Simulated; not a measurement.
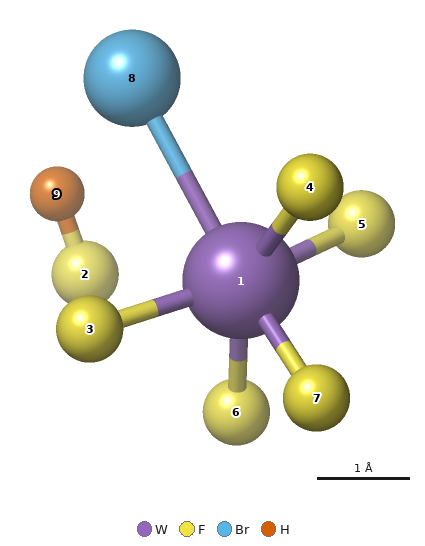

**Figure 1.** The structure as given in the input (ball-and-stick view, seen at a tilt; atoms are numbered from 1 in the order of the input). Sticks mark near contacts. Bond lengths as drawn: Br–W 2.54 Å, F–H 0.95 Å and F–W 1.86 to 1.87 Å.

Molecular dynamics, with input and output: WHBrF6 (part 1 of 4)

The run: molecular dynamics of WHBrF6. Method and program: RKS PBE/def2-SVP.

It belongs to a series of runs on one base structure; here: dynamics from the highest image of the converged band. Figures and captions count atoms from 1; the log counts them from 0 in places.

**Input**
```yaml
crystal:
  periodic: [false, false, false]
  atoms:
    - { symbol: W, position_ang: [0.119987, 0.327616, -0.241357] }
    - { symbol: F, position_ang: [0.711359, -0.482402, 2.476127] }
    - { symbol: F, position_ang: [1.906714, -0.182893, -0.326913] }
    - { symbol: F, position_ang: [-0.01477, 1.782845, -1.411524] }
    - { symbol: F, position_ang: [-1.565287, 0.74189, 0.430903] }
    - { symbol: F, position_ang: [-0.303875, -1.38391, 0.352095] }
    - { symbol: F, position_ang: [-0.17475, -0.484407, -1.904298] }
    - { symbol: Br, position_ang: [1.020093, 2.178097, 1.25598] }
    - { symbol: H, position_ang: [1.047627, 0.364865, 2.729087] }
basis:
  gaussian: { orbitals: def2-SVP }
hamiltonian:
  xc: pbe
md:
  timestep: 0.5
  n_steps: 200
  ensemble: nve
  temperature: 100.0
  initial_velocities: maxwell_boltzmann
  seed: 10383
```

Launch command:
```bash
dft run input.yaml --threads 4 --pin off --max-ram 5120MiB --backend cpu --events-out ev --progress --plain --runs-dir out
```

**Log**
```
Engine: dft, aarch64-unknown-linux-gnu
Functional definition: PBE
  parameter kappa = 0.804
  parameter beta = 0.06672455060314922
  exchange = pbe_x(kappa = kappa, mu = beta*pi^2/3)
  correlation = pbe_c(beta = beta)
1598 factors; their error is unknown
mean field evaluation 1: about -88137.4890 eV, gradient 8.8e1 eV
mean field evaluation 2: about -87825.4145 eV, gradient 3.6e2 eV
mean field evaluation 4: about -88149.1547 eV, gradient 3.6e1 eV
mean field evaluation 8: about -88151.3179 eV, gradient 1.4e0 eV
mean field evaluation 16: about -88151.1960 eV, gradient 1.7e-2 eV
mean field -88151.19598420 eV, -3239.4967013927 hartree, gradient 2.7e-5 eV, S^2 0.000000; 0 other end points of the search recorded, 0 dependent functions left out
the calculation of the forces begins
reference -88151.19605433 eV, -3239.4967039698 hartree; 52, 52 occupied and 101, 101 virtual orbitals, 1598 factors
md step     0: t =     0.00 fs  T =   100.0 K  F+E_penalty+E_count = -88151.19598420 eV  E_kin = 0.090482 eV  conserved = -88151.10550220 eV  (35 SCF iters)
these checks for a lower state are left out or cut short: starts, cluster_reference, orbital_swaps, neighbouring_geometries, increment
1598 factors; their error is unknown
mean field -88151.19557214 eV, -3239.4966862498 hartree, gradient 1.6e-5 eV, S^2 0.000000; 0 other end points of the search recorded, 0 dependent functions left out
the calculation of the forces begins
reference -88151.19564225 eV, -3239.4966888262 hartree; 52, 52 occupied and 101, 101 virtual orbitals, 1598 factors
md step     1: t =     0.50 fs  T =    99.6 K  F+E_penalty+E_count = -88151.19557214 eV  E_kin = 0.090075 eV  conserved = -88151.10549718 eV  (34 SCF iters)
[... from here on the SCF iterations and repeated set-up lines of each step are left out, up to the last step ...]
md step     2: t =     1.00 fs  T =    98.6 K  F+E_penalty+E_count = -88151.19468724 eV  E_kin = 0.089203 eV  conserved = -88151.10548445 eV  (33 SCF iters)
md step     3: t =     1.50 fs  T =    97.3 K  F+E_penalty+E_count = -88151.19352741 eV  E_kin = 0.088057 eV  conserved = -88151.10546997 eV  (33 SCF iters)
md step     4: t =     2.00 fs  T =    96.0 K  F+E_penalty+E_count = -88151.19231857 eV  E_kin = 0.086859 eV  conserved = -88151.10545995 eV  (34 SCF iters)
md step     5: t =     2.50 fs  T =    94.8 K  F+E_penalty+E_count = -88151.19121783 eV  E_kin = 0.085759 eV  conserved = -88151.10545837 eV  (34 SCF iters)
md step     6: t =     3.00 fs  T =    93.7 K  F+E_penalty+E_count = -88151.19025043 eV  E_kin = 0.084785 eV  conserved = -88151.10546559 eV  (34 SCF iters)
md step     7: t =     3.50 fs  T =    92.6 K  F+E_penalty+E_count = -88151.18930417 eV  E_kin = 0.083826 eV  conserved = -88151.10547818 eV  (34 SCF iters)
md step     8: t =     4.00 fs  T =    91.4 K  F+E_penalty+E_count = -88151.18818354 eV  E_kin = 0.082693 eV  conserved = -88151.10549020 eV  (34 SCF iters)
md step     9: t =     4.50 fs  T =    89.8 K  F+E_penalty+E_count = -88151.18670327 eV  E_kin = 0.081208 eV  conserved = -88151.10549546 eV  (34 SCF iters)
md step    10: t =     5.00 fs  T =    87.6 K  F+E_penalty+E_count = -88151.18478411 eV  E_kin = 0.079294 eV  conserved = -88151.10549043 eV  (33 SCF iters)
md step    11: t =     5.50 fs  T =    85.1 K  F+E_penalty+E_count = -88151.18250653 eV  E_kin = 0.077030 eV  conserved = -88151.10547634 eV  (34 SCF iters)
md step    12: t =     6.00 fs  T =    82.5 K  F+E_penalty+E_count = -88151.18009063 eV  E_kin = 0.074631 eV  conserved = -88151.10545919 eV  (34 SCF iters)
md step    13: t =     6.50 fs  T =    80.0 K  F+E_penalty+E_count = -88151.17780370 eV  E_kin = 0.072357 eV  conserved = -88151.10544663 eV  (34 SCF iters)
md step    14: t =     7.00 fs  T =    77.8 K  F+E_penalty+E_count = -88151.17583914 eV  E_kin = 0.070394 eV  conserved = -88151.10544465 eV  (34 SCF iters)
md step    15: t =     7.50 fs  T =    76.0 K  F+E_penalty+E_count = -88151.17422812 eV  E_kin = 0.068775 eV  conserved = -88151.10545313 eV  (34 SCF iters)
md step    16: t =     8.00 fs  T =    74.5 K  F+E_penalty+E_count = -88151.17283793 eV  E_kin = 0.067371 eV  conserved = -88151.10546709 eV  (34 SCF iters)
md step    17: t =     8.50 fs  T =    72.9 K  F+E_penalty+E_count = -88151.17145319 eV  E_kin = 0.065975 eV  conserved = -88151.10547844 eV  (34 SCF iters)
md step    18: t =     9.00 fs  T =    71.2 K  F+E_penalty+E_count = -88151.16989761 eV  E_kin = 0.064416 eV  conserved = -88151.10548113 eV  (34 SCF iters)
md step    19: t =     9.50 fs  T =    69.2 K  F+E_penalty+E_count = -88151.16812804 eV  E_kin = 0.062654 eV  conserved = -88151.10547373 eV  (35 SCF iters)
md step    20: t =    10.00 fs  T =    67.2 K  F+E_penalty+E_count = -88151.16625783 eV  E_kin = 0.060798 eV  conserved = -88151.10545962 eV  (37 SCF iters)
md step    21: t =    10.50 fs  T =    65.3 K  F+E_penalty+E_count = -88151.16450540 eV  E_kin = 0.059060 eV  conserved = -88151.10544498 eV  (35 SCF iters)
md step    22: t =    11.00 fs  T =    63.7 K  F+E_penalty+E_count = -88151.16309859 eV  E_kin = 0.057663 eV  conserved = -88151.10543591 eV  (34 SCF iters)
md step    23: t =    11.50 fs  T =    62.7 K  F+E_penalty+E_count = -88151.16217890 eV  E_kin = 0.056743 eV  conserved = -88151.10543603 eV  (34 SCF iters)
md step    24: t =    12.00 fs  T =    62.2 K  F+E_penalty+E_count = -88151.16174451 eV  E_kin = 0.056299 eV  conserved = -88151.10544516 eV  (34 SCF iters)
md step    25: t =    12.50 fs  T =    62.1 K  F+E_penalty+E_count = -88151.16165323 eV  E_kin = 0.056194 eV  conserved = -88151.10545938 eV  (34 SCF iters)
md step    26: t =    13.00 fs  T =    62.1 K  F+E_penalty+E_count = -88151.16168422 eV  E_kin = 0.056212 eV  conserved = -88151.10547246 eV  (34 SCF iters)
md step    27: t =    13.50 fs  T =    62.1 K  F+E_penalty+E_count = -88151.16163552 eV  E_kin = 0.056157 eV  conserved = -88151.10547839 eV  (34 SCF iters)
md step    28: t =    14.00 fs  T =    61.8 K  F+E_penalty+E_count = -88151.16141737 eV  E_kin = 0.055943 eV  conserved = -88151.10547417 eV  (34 SCF iters)
md step    29: t =    14.50 fs  T =    61.5 K  F+E_penalty+E_count = -88151.16109736 eV  E_kin = 0.055636 eV  conserved = -88151.10546170 eV  (34 SCF iters)
md step    30: t =    15.00 fs  T =    61.3 K  F+E_penalty+E_count = -88151.16086954 eV  E_kin = 0.055422 eV  conserved = -88151.10544739 eV  (34 SCF iters)
md step    31: t =    15.50 fs  T =    61.4 K  F+E_penalty+E_count = -88151.16095500 eV  E_kin = 0.055516 eV  conserved = -88151.10543908 eV  (34 SCF iters)
md step    32: t =    16.00 fs  T =    61.9 K  F+E_penalty+E_count = -88151.16148148 eV  E_kin = 0.056040 eV  conserved = -88151.10544176 eV  (34 SCF iters)
md step    33: t =    16.50 fs  T =    62.9 K  F+E_penalty+E_count = -88151.16240694 eV  E_kin = 0.056952 eV  conserved = -88151.10545467 eV  (33 SCF iters)
md step    34: t =    17.00 fs  T =    64.2 K  F+E_penalty+E_count = -88151.16353113 eV  E_kin = 0.058059 eV  conserved = -88151.10547175 eV  (34 SCF iters)
md step    35: t =    17.50 fs  T =    65.3 K  F+E_penalty+E_count = -88151.16458831 eV  E_kin = 0.059103 eV  conserved = -88151.10548509 eV  (34 SCF iters)
md step    36: t =    18.00 fs  T =    66.2 K  F+E_penalty+E_count = -88151.16536908 eV  E_kin = 0.059880 eV  conserved = -88151.10548915 eV  (34 SCF iters)
md step    37: t =    18.50 fs  T =    66.7 K  F+E_penalty+E_count = -88151.16580691 eV  E_kin = 0.060324 eV  conserved = -88151.10548314 eV  (34 SCF iters)
md step    38: t =    19.00 fs  T =    66.9 K  F+E_penalty+E_count = -88151.16599140 eV  E_kin = 0.060520 eV  conserved = -88151.10547106 eV  (34 SCF iters)
md step    39: t =    19.50 fs  T =    67.0 K  F+E_penalty+E_count = -88151.16610908 eV  E_kin = 0.060650 eV  conserved = -88151.10545896 eV  (34 SCF iters)
md step    40: t =    20.00 fs  T =    67.3 K  F+E_penalty+E_count = -88151.16634722 eV  E_kin = 0.060895 eV  conserved = -88151.10545269 eV  (34 SCF iters)
md step    41: t =    20.50 fs  T =    67.8 K  F+E_penalty+E_count = -88151.16680283 eV  E_kin = 0.061347 eV  conserved = -88151.10545533 eV  (34 SCF iters)
md step    42: t =    21.00 fs  T =    68.5 K  F+E_penalty+E_count = -88151.16743412 eV  E_kin = 0.061968 eV  conserved = -88151.10546617 eV  (37 SCF iters)
md step    43: t =    21.50 fs  T =    69.2 K  F+E_penalty+E_count = -88151.16807160 eV  E_kin = 0.062591 eV  conserved = -88151.10548095 eV  (34 SCF iters)
md step    44: t =    22.00 fs  T =    69.6 K  F+E_penalty+E_count = -88151.16848474 eV  E_kin = 0.062991 eV  conserved = -88151.10549339 eV  (34 SCF iters)
md step    45: t =    22.50 fs  T =    69.6 K  F+E_penalty+E_count = -88151.16847938 eV  E_kin = 0.062981 eV  conserved = -88151.10549802 eV  (34 SCF iters)
md step    46: t =    23.00 fs  T =    69.1 K  F+E_penalty+E_count = -88151.16798467 eV  E_kin = 0.062492 eV  conserved = -88151.10549234 eV  (34 SCF iters)
md step    47: t =    23.50 fs  T =    68.1 K  F+E_penalty+E_count = -88151.16708973 eV  E_kin = 0.061611 eV  conserved = -88151.10547876 eV  (34 SCF iters)
md step    48: t =    24.00 fs  T =    66.9 K  F+E_penalty+E_count = -88151.16600501 eV  E_kin = 0.060541 eV  conserved = -88151.10546383 eV  (34 SCF iters)
md step    49: t =    24.50 fs  T =    65.8 K  F+E_penalty+E_count = -88151.16496080 eV  E_kin = 0.059506 eV  conserved = -88151.10545508 eV  (34 SCF iters)
md step    50: t =    25.00 fs  T =    64.8 K  F+E_penalty+E_count = -88151.16409175 eV  E_kin = 0.058635 eV  conserved = -88151.10545692 eV  (34 SCF iters)
md step    51: t =    25.50 fs  T =    64.0 K  F+E_penalty+E_count = -88151.16336964 eV  E_kin = 0.057901 eV  conserved = -88151.10546819 eV  (33 SCF iters)
md step    52: t =    26.00 fs  T =    63.1 K  F+E_penalty+E_count = -88151.16262172 eV  E_kin = 0.057139 eV  conserved = -88151.10548262 eV  (34 SCF iters)
md step    53: t =    26.50 fs  T =    62.0 K  F+E_penalty+E_count = -88151.16162488 eV  E_kin = 0.056132 eV  conserved = -88151.10549275 eV  (34 SCF iters)
md step    54: t =    27.00 fs  T =    60.5 K  F+E_penalty+E_count = -88151.16022122 eV  E_kin = 0.054728 eV  conserved = -88151.10549359 eV  (34 SCF iters)
md step    55: t =    27.50 fs  T =    58.5 K  F+E_penalty+E_count = -88151.15839623 eV  E_kin = 0.052911 eV  conserved = -88151.10548480 eV  (34 SCF iters)
md step    56: t =    28.00 fs  T =    56.2 K  F+E_penalty+E_count = -88151.15628511 eV  E_kin = 0.050815 eV  conserved = -88151.10547021 eV  (34 SCF iters)
md step    57: t =    28.50 fs  T =    53.8 K  F+E_penalty+E_count = -88151.15411306 eV  E_kin = 0.048657 eV  conserved = -88151.10545609 eV  (34 SCF iters)
md step    58: t =    29.00 fs  T =    51.6 K  F+E_penalty+E_count = -88151.15210059 eV  E_kin = 0.046653 eV  conserved = -88151.10544778 eV  (34 SCF iters)
md step    59: t =    29.50 fs  T =    49.7 K  F+E_penalty+E_count = -88151.15037801 eV  E_kin = 0.044930 eV  conserved = -88151.10544815 eV  (34 SCF iters)
md step    60: t =    30.00 fs  T =    48.1 K  F+E_penalty+E_count = -88151.14894009 eV  E_kin = 0.043484 eV  conserved = -88151.10545656 eV  (34 SCF iters)
md step    61: t =    30.50 fs  T =    46.6 K  F+E_penalty+E_count = -88151.14765698 eV  E_kin = 0.042188 eV  conserved = -88151.10546882 eV  (34 SCF iters)
md step    62: t =    31.00 fs  T =    45.2 K  F+E_penalty+E_count = -88151.14633775 eV  E_kin = 0.040859 eV  conserved = -88151.10547918 eV  (34 SCF iters)
md step    63: t =    31.50 fs  T =    43.5 K  F+E_penalty+E_count = -88151.14482150 eV  E_kin = 0.039339 eV  conserved = -88151.10548232 eV  (35 SCF iters)
md step    64: t =    32.00 fs  T =    41.5 K  F+E_penalty+E_count = -88151.14306018 eV  E_kin = 0.037584 eV  conserved = -88151.10547589 eV  (36 SCF iters)
md step    65: t =    32.50 fs  T =    39.4 K  F+E_penalty+E_count = -88151.14115419 eV  E_kin = 0.035692 eV  conserved = -88151.10546201 eV  (34 SCF iters)
md step    66: t =    33.00 fs  T =    37.4 K  F+E_penalty+E_count = -88151.13931845 eV  E_kin = 0.033872 eV  conserved = -88151.10544676 eV  (34 SCF iters)
md step    67: t =    33.50 fs  T =    35.8 K  F+E_penalty+E_count = -88151.13778853 eV  E_kin = 0.032351 eV  conserved = -88151.10543726 eV  (35 SCF iters)
md step    68: t =    34.00 fs  T =    34.6 K  F+E_penalty+E_count = -88151.13671097 eV  E_kin = 0.031273 eV  conserved = -88151.10543799 eV  (35 SCF iters)
md step    69: t =    34.50 fs  T =    33.8 K  F+E_penalty+E_count = -88151.13607538 eV  E_kin = 0.030627 eV  conserved = -88151.10544813 eV  (35 SCF iters)
md step    70: t =    35.00 fs  T =    33.4 K  F+E_penalty+E_count = -88151.13572597 eV  E_kin = 0.030264 eV  conserved = -88151.10546225 eV  (35 SCF iters)
md step    71: t =    35.50 fs  T =    33.1 K  F+E_penalty+E_count = -88151.13544516 eV  E_kin = 0.029972 eV  conserved = -88151.10547322 eV  (35 SCF iters)
md step    72: t =    36.00 fs  T =    32.7 K  F+E_penalty+E_count = -88151.13506310 eV  E_kin = 0.029587 eV  conserved = -88151.10547596 eV  (35 SCF iters)
md step    73: t =    36.50 fs  T =    32.1 K  F+E_penalty+E_count = -88151.13453667 eV  E_kin = 0.029067 eV  conserved = -88151.10546963 eV  (35 SCF iters)
md step    74: t =    37.00 fs  T =    31.5 K  F+E_penalty+E_count = -88151.13396366 eV  E_kin = 0.028506 eV  conserved = -88151.10545750 eV  (35 SCF iters)
md step    75: t =    37.50 fs  T =    31.0 K  F+E_penalty+E_count = -88151.13353289 eV  E_kin = 0.028088 eV  conserved = -88151.10544507 eV  (35 SCF iters)
md step    76: t =    38.00 fs  T =    30.9 K  F+E_penalty+E_count = -88151.13343856 eV  E_kin = 0.028001 eV  conserved = -88151.10543766 eV  (35 SCF iters)
md step    77: t =    38.50 fs  T =    31.3 K  F+E_penalty+E_count = -88151.13379672 eV  E_kin = 0.028358 eV  conserved = -88151.10543839 eV  (35 SCF iters)
md step    78: t =    39.00 fs  T =    32.2 K  F+E_penalty+E_count = -88151.13459580 eV  E_kin = 0.029149 eV  conserved = -88151.10544715 eV  (35 SCF iters)
md step    79: t =    39.50 fs  T =    33.4 K  F+E_penalty+E_count = -88151.13569821 eV  E_kin = 0.030238 eV  conserved = -88151.10546062 eV  (34 SCF iters)
md step    80: t =    40.00 fs  T =    34.7 K  F+E_penalty+E_count = -88151.13689231 eV  E_kin = 0.031419 eV  conserved = -88151.10547356 eV  (34 SCF iters)
md step    81: t =    40.50 fs  T =    35.9 K  F+E_penalty+E_count = -88151.13797586 eV  E_kin = 0.032495 eV  conserved = -88151.10548057 eV  (34 SCF iters)
md step    82: t =    41.00 fs  T =    36.9 K  F+E_penalty+E_count = -88151.13883958 eV  E_kin = 0.033361 eV  conserved = -88151.10547861 eV  (34 SCF iters)
md step    83: t =    41.50 fs  T =    37.6 K  F+E_penalty+E_count = -88151.13951387 eV  E_kin = 0.034045 eV  conserved = -88151.10546865 eV  (34 SCF iters)
md step    84: t =    42.00 fs  T =    38.3 K  F+E_penalty+E_count = -88151.14015266 eV  E_kin = 0.034697 eV  conserved = -88151.10545556 eV  (34 SCF iters)
md step    85: t =    42.50 fs  T =    39.2 K  F+E_penalty+E_count = -88151.14095618 eV  E_kin = 0.035510 eV  conserved = -88151.10544639 eV  (38 SCF iters)
md step    86: t =    43.00 fs  T =    40.5 K  F+E_penalty+E_count = -88151.14206490 eV  E_kin = 0.036619 eV  conserved = -88151.10544619 eV  (34 SCF iters)
md step    87: t =    43.50 fs  T =    42.0 K  F+E_penalty+E_count = -88151.14348070 eV  E_kin = 0.038025 eV  conserved = -88151.10545573 eV  (34 SCF iters)
md step    88: t =    44.00 fs  T =    43.7 K  F+E_penalty+E_count = -88151.14505617 eV  E_kin = 0.039585 eV  conserved = -88151.10547072 eV  (34 SCF iters)
md step    89: t =    44.50 fs  T =    45.4 K  F+E_penalty+E_count = -88151.14655948 eV  E_kin = 0.041075 eV  conserved = -88151.10548445 eV  (34 SCF iters)
md step    90: t =    45.00 fs  T =    46.7 K  F+E_penalty+E_count = -88151.14777811 eV  E_kin = 0.042287 eV  conserved = -88151.10549106 eV  (34 SCF iters)
md step    91: t =    45.50 fs  T =    47.7 K  F+E_penalty+E_count = -88151.14860857 eV  E_kin = 0.043120 eV  conserved = -88151.10548859 eV  (34 SCF iters)
md step    92: t =    46.00 fs  T =    48.2 K  F+E_penalty+E_count = -88151.14908979 eV  E_kin = 0.043611 eV  conserved = -88151.10547885 eV  (33 SCF iters)
md step    93: t =    46.50 fs  T =    48.5 K  F+E_penalty+E_count = -88151.14937312 eV  E_kin = 0.043906 eV  conserved = -88151.10546681 eV  (34 SCF iters)
md step    94: t =    47.00 fs  T =    48.8 K  F+E_penalty+E_count = -88151.14964651 eV  E_kin = 0.044189 eV  conserved = -88151.10545785 eV  (34 SCF iters)
md step    95: t =    47.50 fs  T =    49.3 K  F+E_penalty+E_count = -88151.15004977 eV  E_kin = 0.044594 eV  conserved = -88151.10545592 eV  (34 SCF iters)
md step    96: t =    48.00 fs  T =    49.9 K  F+E_penalty+E_count = -88151.15061308 eV  E_kin = 0.045151 eV  conserved = -88151.10546183 eV  (34 SCF iters)
md step    97: t =    48.50 fs  T =    50.6 K  F+E_penalty+E_count = -88151.15124210 eV  E_kin = 0.045768 eV  conserved = -88151.10547364 eV  (34 SCF iters)
md step    98: t =    49.00 fs  T =    51.1 K  F+E_penalty+E_count = -88151.15175243 eV  E_kin = 0.046266 eV  conserved = -88151.10548648 eV  (34 SCF iters)
md step    99: t =    49.50 fs  T =    51.3 K  F+E_penalty+E_count = -88151.15194460 eV  E_kin = 0.046450 eV  conserved = -88151.10549483 eV  (34 SCF iters)
md step   100: t =    50.00 fs  T =    51.1 K  F+E_penalty+E_count = -88151.15169015 eV  E_kin = 0.046196 eV  conserved = -88151.10549464 eV  (34 SCF iters)
md step   101: t =    50.50 fs  T =    50.3 K  F+E_penalty+E_count = -88151.15099394 eV  E_kin = 0.045509 eV  conserved = -88151.10548540 eV  (34 SCF iters)
md step   102: t =    51.00 fs  T =    49.2 K  F+E_penalty+E_count = -88151.15000089 eV  E_kin = 0.044530 eV  conserved = -88151.10547086 eV  (34 SCF iters)
md step   103: t =    51.50 fs  T =    48.1 K  F+E_penalty+E_count = -88151.14893705 eV  E_kin = 0.043479 eV  conserved = -88151.10545762 eV  (34 SCF iters)
md step   104: t =    52.00 fs  T =    47.0 K  F+E_penalty+E_count = -88151.14800763 eV  E_kin = 0.042556 eV  conserved = -88151.10545190 eV  (34 SCF iters)
md step   105: t =    52.50 fs  T =    46.2 K  F+E_penalty+E_count = -88151.14730162 eV  E_kin = 0.041845 eV  conserved = -88151.10545617 eV  (34 SCF iters)
md step   106: t =    53.00 fs  T =    45.6 K  F+E_penalty+E_count = -88151.14675412 eV  E_kin = 0.041286 eV  conserved = -88151.10546774 eV  (34 SCF iters)
```

The PBE/def2-SVP dynamics run behind this (9 atoms in its input) took 8.8 min of wall time on 4 threads of Arm Neoverse V1, with a peak memory of 0.27 GiB. The host was shared with other jobs. The program was a development build.
